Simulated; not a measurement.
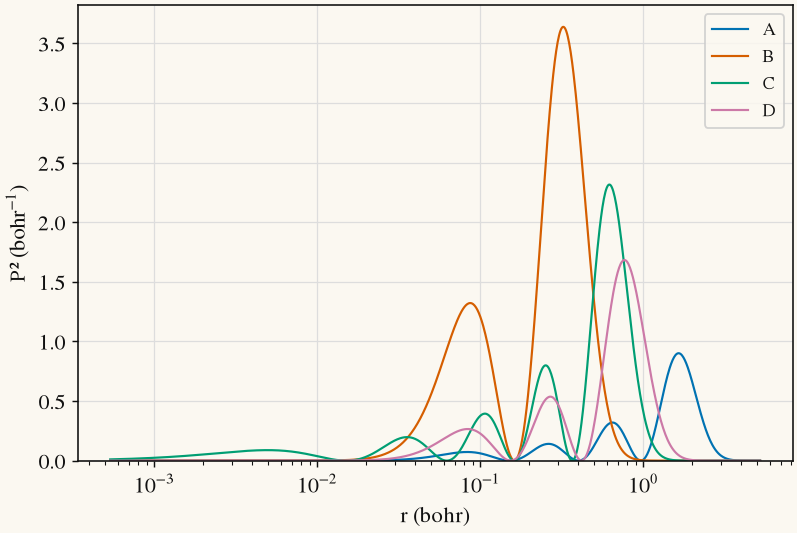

Np¹²⁺ (Z = 93, 81 electrons); electrons: [Xe] 4f14 5d10 6s2 6d1. Theory: scalar-relativistic Kohn-Sham, r2SCAN, spin-unpolarised, spherical densities, finite nucleus (computed with the in-house radial solver).

```
Z 93
configuration [Hg] 6d1
relativity scalar-relativistic
functional r2scan,r2scan
spin unpolarised
nucleus finite rms 5.7436 fm
c 137.035999084
```

The plot shows the radial probability densities P² of 5d, 6d, 4d and 5s.

### Which curve belongs to which orbital?

A is 6d; B is 4d; C is 5s; D is 5d. 4d: outer maximum at 0.323 bohr, ⟨r⟩ = 0.351 bohr, 1 node, eigenvalue −962.2 eV; 5s: outer maximum at 0.620 bohr, ⟨r⟩ = 0.650 bohr, 4 nodes, eigenvalue −519.1 eV; 5d: outer maximum at 0.767 bohr, ⟨r⟩ = 0.829 bohr, 2 nodes, eigenvalue −290.3 eV; 6d: outer maximum at 1.65 bohr, ⟨r⟩ = 1.69 bohr, 3 nodes, eigenvalue −137.2 eV.

The run behind this took 0.13 s of wall time on one thread (processor not recorded).
